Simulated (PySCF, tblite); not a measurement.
# C4H10BrFSi: geometry, infrared bands and NMR shifts

Aim: predict the infrared bands and NMR shifts of C4H10BrFSi (`CC(C)(C)[Si@H](F)Br`).

Programs: tblite 0.8.0 and PySCF 2.14.0, with density-fitted response routines of our own. Each step states its level of theory. These are calculated values for one molecule in the gas phase, unless marked as measured. Atoms are numbered from 0 throughout.

### 1 The molecule as given

17 atoms, charge 0, multiplicity 1; geometry from: force field or distance geometry start.

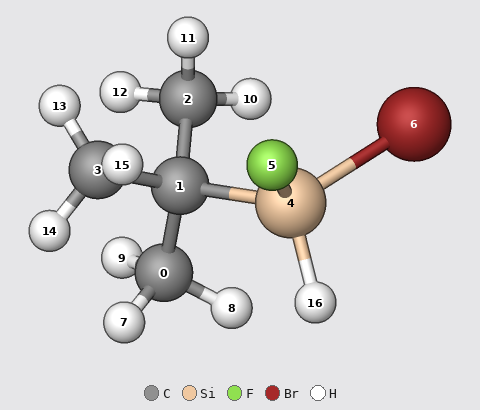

The starting geometry (carbon grey, silicon light orange, fluorine green, bromine red, hydrogen white), atoms numbered.

### 2 Optimising the geometry with GFN2-xTB

Job settings and geometry (Å):

```
{"job": {"kind": "relax", "xc": "GFN2-xTB", "basis": "xTB"}, "charge": 0, "multiplicity": 1}
C     -0.135200    -1.083500    -1.152100
C     -0.113900    -0.030700    -0.069700
C     -0.515800     1.312800    -0.575400
C     -1.095500    -0.386300     1.029800
Si     1.615500     0.058600     0.616100
F      1.513300     0.158500     2.281000
Br     2.781200     1.823500    -0.140300
H     -0.338500    -2.048800    -0.631700
H      0.869500    -1.193800    -1.605700
H     -0.926500    -0.897600    -1.901600
H      0.195100     1.723800    -1.297700
H     -0.634700     1.979000     0.309700
H     -1.554600     1.204100    -0.982100
H     -1.917200     0.336200     1.058800
H     -1.517700    -1.382100     0.766800
H     -0.590300    -0.413600     2.025000
H      2.358200    -1.148100     0.259000
```

Command:

```bash
OMP_NUM_THREADS=1 python probes_run.py task.json out
```

The driver reads the jobs from task.json and runs them one after another.

Output:

```text
step      E/eV     max force
  0    -661.17438    1.798
  1    -661.36223    0.797
  2    -661.44742    0.564
  3    -661.49434    0.592
  4    -661.56137    0.546
  5    -661.58514    0.384
  6    -661.61291    0.338
  7    -661.62696    0.256
  8    -661.63696    0.205
  9    -661.64366    0.199
 10    -661.65199    0.236
 11    -661.65994    0.241
 12    -661.66683    0.248
 13    -661.67269    0.236
 14    -661.67843    0.203
 15    -661.68430    0.211
 16    -661.68969    0.211
 17    -661.69403    0.155
 18    -661.69837    0.180
 19    -661.70384    0.206
 20    -661.71062    0.283
 21    -661.71793    0.305
 22    -661.72408    0.205
 23    -661.72805    0.155
 24    -661.73078    0.136
 25    -661.73369    0.147
 26    -661.73788    0.176
 27    -661.74398    0.200
 28    -661.75081    0.259
 29    -661.75650    0.204
 30    -661.76148    0.200
 31    -661.76510    0.158
 32    -661.76373    0.229
 33    -661.76921    0.129
 34    -661.77102    0.101
 35    -661.77399    0.121
 36    -661.77617    0.107
 37    -661.77798    0.098
 38    -661.77957    0.091
 39    -661.78144    0.087
 40    -661.78368    0.115
 41    -661.78619    0.135
 42    -661.78908    0.146
 43    -661.79300    0.150
 44    -661.79756    0.209
 45    -661.80365    0.312
 46    -661.81176    0.231
 47    -661.82381    0.192
 48    -661.82640    0.324
 49    -661.83639    0.209
 50    -661.84501    0.233
 51    -661.85464    0.190
 52    -661.85961    0.314
 53    -661.86611    0.183
 54    -661.87361    0.155
 55    -661.88158    0.188
 56    -661.88488    0.214
 57    -661.89069    0.171
 58    -661.89566    0.157
 59    -661.90006    0.153
 60    -661.90281    0.121
 61    -661.90432    0.090
 62    -661.90545    0.076
 63    -661.90678    0.076
 64    -661.90753    0.054
 65    -661.90810    0.058
 66    -661.90882    0.070
 67    -661.90991    0.099
 68    -661.91106    0.089
 69    -661.91187    0.056
 70    -661.91238    0.051
 71    -661.91285    0.052
 72    -661.91348    0.071
 73    -661.91421    0.072
 74    -661.91488    0.066
 75    -661.91551    0.068
 76    -661.91638    0.061
 77    -661.91749    0.069
 78    -661.91846    0.051
 79    -661.91908    0.055
 80    -661.91955    0.059
 81    -661.92018    0.060
 82    -661.92112    0.070
 83    -661.92207    0.053
 84    -661.92258    0.045
 85    -661.92281    0.049
 86    -661.92305    0.050
 87    -661.92360    0.054
 88    -661.92455    0.076
 89    -661.92561    0.069
 90    -661.92633    0.048
 91    -661.92671    0.052
 92    -661.92708    0.053
 93    -661.92768    0.062
 94    -661.92859    0.061
 95    -661.92922    0.049
 96    -661.92956    0.038
 97    -661.92979    0.036
 98    -661.93011    0.041
 99    -661.93055    0.043
100    -661.93098    0.044
101    -661.93135    0.052
102    -661.93180    0.056
103    -661.93236    0.052
104    -661.93297    0.044
105    -661.93335    0.042
106    -661.93353    0.026
107    -661.93365    0.027
108    -661.93386    0.031
109    -661.93412    0.038
110    -661.93444    0.042
111    -661.93478    0.043
112    -661.93517    0.044
113    -661.93560    0.043
114    -661.93607    0.045
115    -661.93649    0.043
116    -661.93684    0.049
117    -661.93720    0.046
118    -661.93757    0.032
119    -661.93780    0.026
120    -661.93798    0.023
121    -661.93814    0.023
122    -661.93830    0.030
123    -661.93851    0.035
124    -661.93879    0.037
125    -661.93913    0.043
126    -661.93943    0.040
127    -661.93960    0.033
128    -661.93973    0.028
129    -661.93981    0.022
130    -661.93989    0.017
131    -661.93992    0.015
132    -661.93994    0.011
133    -661.93995    0.007
```

Along the way: (not every step is listed)

| step | energy from step 0 (eV) | largest force (eV/Å) |
| --- | --- | --- |
| 0 | 0.0000 | 1.7983 |
| 1 | -0.1878 | 0.7971 |
| 2 | -0.2730 | 0.5645 |
| 3 | -0.3200 | 0.5917 |
| 4 | -0.3870 | 0.5460 |
| 5 | -0.4108 | 0.3837 |
| 6 | -0.4385 | 0.3378 |
| 7 | -0.4526 | 0.2562 |
| 8 | -0.4626 | 0.2045 |
| 20 | -0.5362 | 0.2834 |
| 32 | -0.5893 | 0.2291 |
| 44 | -0.6232 | 0.2087 |
| 56 | -0.7105 | 0.2144 |
| 68 | -0.7367 | 0.0888 |
| 80 | -0.7452 | 0.0591 |
| 92 | -0.7527 | 0.0535 |
| 104 | -0.7586 | 0.0441 |
| 116 | -0.7625 | 0.0489 |
| 128 | -0.7654 | 0.0284 |
| 129 | -0.7654 | 0.0217 |
| 130 | -0.7655 | 0.0172 |
| 131 | -0.7655 | 0.0150 |
| 132 | -0.7656 | 0.0110 |
| 133 | -0.7656 | 0.0073 |

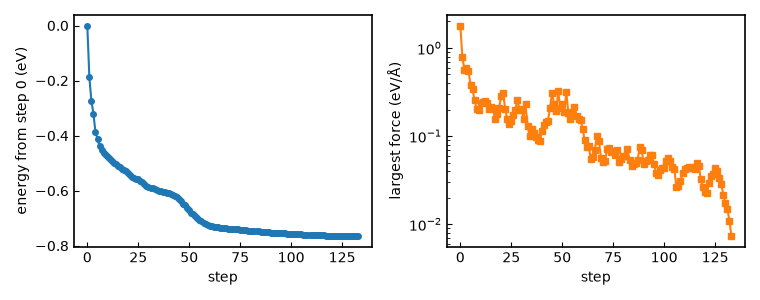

Energy and largest force along the relaxation.

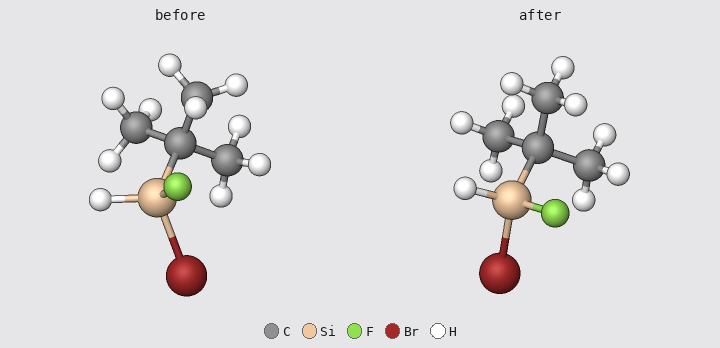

Before and after, at one scale.

Distances of close pairs at the start and the end, largest changes first:

| bond | before (Å) | after (Å) | change (Å) |
| --- | --- | --- | --- |
| Si4–F5 | 1.671 | 1.607 | -0.064 |
| Si4–Br6 | 2.246 | 2.202 | -0.045 |
| C1–C2 | 1.491 | 1.533 | +0.042 |
| C1–Si4 | 1.863 | 1.904 | +0.042 |
| C2–H12 | 1.121 | 1.090 | -0.031 |
| C3–H15 | 1.116 | 1.088 | -0.028 |
| C0–H7 | 1.115 | 1.089 | -0.026 |
| C2–H11 | 1.114 | 1.089 | -0.025 |

The next job starts from the end point, and lists it.

### 3 Harmonic vibrations with GFN2-xTB

Job settings and geometry (Å):

```
{"job": {"kind": "ir", "xc": "GFN2-xTB", "basis": "xTB"}, "charge": 0, "multiplicity": 1}
C     -0.157907    -0.902400    -1.288071
C     -0.122350    -0.030327    -0.030276
C     -0.530516     1.400452    -0.400009
C     -1.118051    -0.585237     0.991855
Si     1.621476    -0.043477     0.734174
F      1.646817     0.934791     2.008744
Br     3.084052     0.810073    -0.673005
H      0.108018    -1.932924    -1.057117
H      0.531880    -0.531784    -2.044827
H     -1.159401    -0.899550    -1.716242
H      0.133697     1.819144    -1.155057
H     -0.512002     2.050848     0.473402
H     -1.542899     1.405941    -0.802703
H     -2.124813    -0.577726     0.576002
H     -0.872412    -1.611232     1.261170
H     -1.122513     0.015572     1.899465
H      2.129925    -1.310135     1.212584
```

Output:

```text
mode    cm-1     km/mol
  1      36.2      0.85
  2      91.0      3.17
  3     142.4     12.64
  4     163.6     16.96
  5     210.6      0.38
  6     234.2      2.30
  7     257.5      4.12
  8     264.2      0.37
  9     285.6      7.47
 10     352.9     12.16
 11     387.9      1.14
 12     399.2     23.03
 13     464.5     33.34
 14     616.9     15.50
 15     654.3    142.19
 16     675.6    309.29
 17     827.0    209.80
 18     892.9     43.00
 19     972.4      0.08
 20     973.2      1.06
 21     975.3      1.08
 22    1037.3      7.13
 23    1039.3      3.42
 24    1218.8      0.26
 25    1220.7      1.17
 26    1241.9      4.19
 27    1418.2      5.05
 28    1419.9      5.74
 29    1440.4      4.93
 30    1494.8      1.26
 31    1497.6      0.39
 32    1500.3      0.45
 33    1514.3      5.04
 34    1515.1      7.06
 35    1516.3      7.12
 36    2404.4    230.12
 37    3006.5      5.79
 38    3008.9      6.67
 39    3012.5      7.42
 40    3014.1    112.33
 41    3017.8     19.24
 42    3019.7     45.23
 43    3024.9     44.43
 44    3026.6     19.67
 45    3028.5     35.12
```

The strongest bands and the atoms that carry them (share of the mass-weighted mode):

| cm⁻¹ | km/mol | atoms |
| --- | --- | --- |
| 654 | 142.2 | H16 89 % |
| 676 | 309.3 | H16 55 %, Si4 24 % |
| 827 | 209.8 | F5 54 %, Si4 42 % |
| 893 | 43.0 | C1 18 %, C2 14 %, C3 13 %, C0 13 % |
| 2404 | 230.1 | H16 97 % |
| 3014 | 112.3 | H9 35 %, H14 13 %, H12 11 %, H13 10 % |
| 3020 | 45.2 | H8 24 %, H14 22 %, H15 18 %, H7 12 % |
| 3025 | 44.4 | H11 39 %, H10 29 %, H12 17 % |

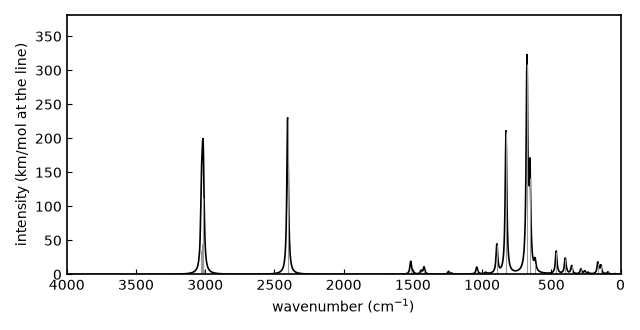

The infrared spectrum from these modes, unscaled. Lines are broadened to a width of 14 cm⁻¹ (Lorentzian).

### 4 Shielding tensors: PBE0/pcSseg-1

Same as in step 3 but for these lines:

```diff
@@ -1,2 +1,2 @@
-{"job": {"kind": "ir", "xc": "GFN2-xTB", "basis": "xTB"}, "charge": 0, "multiplicity": 1}
+{"job": {"kind": "nmr", "xc": "PBE0", "basis": "pcSseg-1"}, "charge": 0, "multiplicity": 1}
 C     -0.157907    -0.902400    -1.288071
```

Method: GIAO PBE0/pcSseg-1 NMR shielding, non-relativistic, gas phase.

Output:

```text
coarse grid: 64488 points
cycle   1  E = -3120.9464671047  dE = -6.556e-01  |g| = 9.216e-01  |ddm| = 3.618e+00
cycle   2  E = -3120.8848511276  dE =  6.162e-02  |g| = 9.686e-01  |ddm| = 1.223e+00
cycle   3  E = -3121.0284188096  dE = -1.436e-01  |g| = 2.233e-01  |ddm| = 8.629e-01
cycle   4  E = -3121.0350766962  dE = -6.658e-03  |g| = 4.864e-02  |ddm| = 1.652e-01
cycle   5  E = -3121.0354795888  dE = -4.029e-04  |g| = 1.297e-02  |ddm| = 4.662e-02
cycle   6  E = -3121.0355174699  dE = -3.788e-05  |g| = 2.528e-03  |ddm| = 1.359e-02
cycle   7  E = -3121.0355186894  dE = -1.220e-06  |g| = 9.968e-04  |ddm| = 3.043e-03
final grid: 135160 points
cycle   8  E = -3121.0355816375  dE =  5.998e-08  |g| = 1.262e-03  |ddm| = 2.758e-03
cycle   9  E = -3121.0355813386  dE =  2.989e-07  |g| = 1.681e-03  |ddm| = 2.649e-03
cycle  10  E = -3121.0355820159  dE = -6.773e-07  |g| = 1.056e-04  |ddm| = 1.570e-03
cycle  11  E = -3121.0355820183  dE = -2.424e-09  |g| = 1.129e-05  |ddm| = 9.639e-05
cycle  12  E = -3121.0355820184  dE = -2.410e-11  |g| = 5.871e-06  |ddm| = 1.591e-05
converged SCF energy = -3121.0355820184

GIAO shielding tensors (ppm)
atom      isotropic    diamagn.    paramagn.     s11        s22        s33       span
  0 C      160.977     248.507     -87.530    145.236    151.242    186.453     41.217
  1 C      159.844     250.044     -90.201    152.217    160.222    167.093     14.877
  2 C      161.260     248.335     -87.076    146.081    150.939    186.759     40.678
  3 C      160.785     248.237     -87.452    145.984    148.380    187.990     42.006
  4 Si     321.343     877.036    -555.693    289.310    313.990    360.729     71.419
  5 F      342.619     468.795    -126.177    306.294    337.644    383.918     77.624
  6 Br    2599.291    3126.147    -526.856   2272.236   2662.632   2863.007    590.771
  7 H       30.814      31.180      -0.366     27.054     27.747     37.640     10.586
  8 H       30.450      31.297      -0.847     24.848     30.879     35.622     10.774
  9 H       30.958      31.317      -0.359     27.276     28.331     37.265      9.989
 10 H       30.185      31.378      -1.193     24.633     30.643     35.278     10.645
 11 H       30.359      31.130      -0.770     26.115     28.223     36.741     10.627
 12 H       30.969      31.420      -0.451     27.044     28.514     37.348     10.304
 13 H       30.739      31.165      -0.425     26.841     28.247     37.131     10.290
 14 H       30.612      31.103      -0.491     26.271     27.949     37.617     11.347
 15 H       30.285      30.960      -0.675     25.502     28.456     36.898     11.396
 16 H       26.134      28.656      -2.522     22.249     24.033     32.120      9.871
```

Run time: 73 s. Hardware: 1 thread of Arm Neoverse N1, shared host; peak memory 0.85 GiB.

The references, computed at this level on geometries of the same kind, shield at (ppm): ¹H TMS 31.72, ¹³C TMS 186.9, ²⁹Si TMS 349.2, ¹⁹F CFCl3 170.9, ⁷⁹Br HBr 2622. Their shielding less the atom's gives the shift. The references are single molecules in the gas phase, so shifts against H2O, NH3, PH3, H3PO4 or CFCl3 are not on the usual liquid scales and can be off by tens of ppm. Atoms listed in one row are averaged.

| atoms | environment | σ (ppm) | δ (ppm) | δ scaled to CDCl3 |
| --- | --- | --- | --- | --- |
| C1 | fully substituted sp3 carbon bonded to Si | 159.8 | 27.1 | 24.5 |
| C0, C2, C3 | methyl carbon | 161.0 | 25.9 | 23.4 |
| H16 | hydrogen on a silicon bonded to C, Br, F | 26.13 | 5.58 | – |
| H7, H8, H9, H10, H11 and 4 more | hydrogen on a methyl carbon | 30.60 | 1.12 | 1.16 |
| Si4 | silicon bonded to C, Br, F, H | 321.3 | 27.8 | – |
| F5 | fluorine bonded to Si | 342.6 | -171.7 | – |
| Br6 | bromine bonded to Si | 2599 | 23 | – |

The scaled column applies a straight-line fit of computed shieldings to shifts measured in CDCl3, with any fitted terms for Cl, Br or S neighbours, and one for carbons that bear F (root-mean-square error 0.16 ppm for H, 1.9 ppm for C).

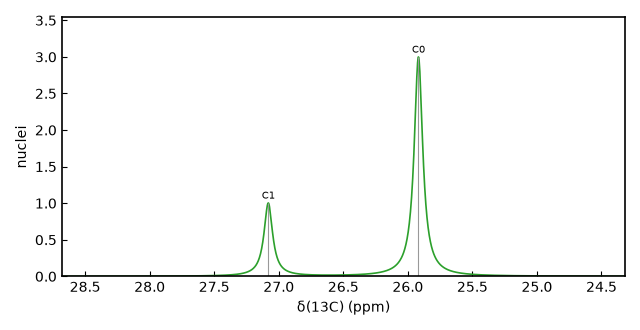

¹³C lines at the computed shifts, without couplings. Lines are broadened to a width of 0.08 ppm (Lorentzian).

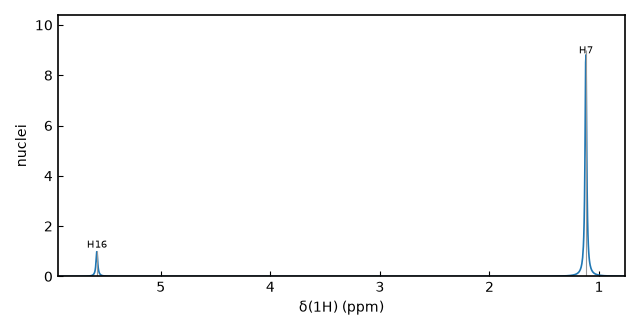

¹H lines at the computed shifts, without couplings. Lines are broadened to a width of 0.02 ppm (Lorentzian).

The run also stored atomic charges by several schemes (e):

| atoms | Mulliken | IAO | Hirshfeld | ESP fit |
| --- | --- | --- | --- | --- |
| C0, C2, C3 | -0.18 | -0.42 | -0.12 | -0.49 |
| C1 | -0.78 | -0.22 | -0.06 | 0.48 |
| Si4 | 1.11 | 1.13 | 0.41 | 0.18 |
| F5 | -0.41 | -0.53 | -0.20 | -0.20 |
| Br6 | -0.37 | -0.26 | -0.09 | -0.11 |

Mulliken charges:

C0 -0.18; C1 -0.78; C2 -0.18; C3 -0.18; Si4 1.11; F5 -0.41; Br6 -0.37; H7 0.11; H8 0.12; H9 0.12; H10 0.12; H11 0.13; H12 0.11; H13 0.12; H14 0.12; H15 0.13; H16 -0.09

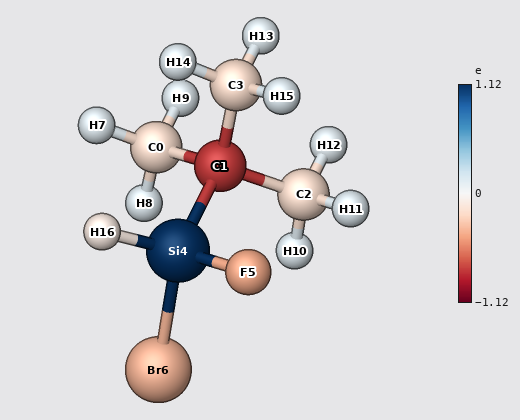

Mulliken charges, as colours on the atoms.

Mayer bond orders: C0–C1 1.00, C1–C2 1.01, C1–C3 1.00, C1–Si4 0.85, Si4–F5 0.94, Si4–Br6 0.93.

### 5 What came out

```
                                                               quantity                 value
                              strongest single infrared mode (GFN2-xTB)  676 cm⁻¹, 309 km/mol
                                           zero-point energy (GFN2-xTB)         83.7 kcal/mol
¹³C shifts against TMS (PBE0/pcSseg-1, means over atoms taken as alike)        27.1, 25.9 ppm
 ¹H shifts against TMS (PBE0/pcSseg-1, means over atoms taken as alike)        5.58, 1.12 ppm
                                ²⁹Si shifts against TMS (PBE0/pcSseg-1)              27.8 ppm
                               ¹⁹F shifts against CFCl3 (PBE0/pcSseg-1)            -171.7 ppm
                                ⁷⁹Br shifts against HBr (PBE0/pcSseg-1)                23 ppm
```

**Reading.** Over 133 steps the energy fell by 0.766 eV; of the close pairs, Si4–F5 changed most, 1.671 to 1.607 Å. All 45 modes are real, so the xTB geometry is a minimum. The strongest single mode, at 676 cm⁻¹, moves mainly H16. GFN2-xTB is a fitted tight-binding method: band positions and strengths are rough. Its intensities can rank the bands wrongly. At PBE0/pcSseg-1: The largest span, 591 ppm, is at Br6, where the paramagnetic term is -527 ppm. Spin-orbit coupling is left out, which matters for shieldings and couplings at and beside the heavy atoms.
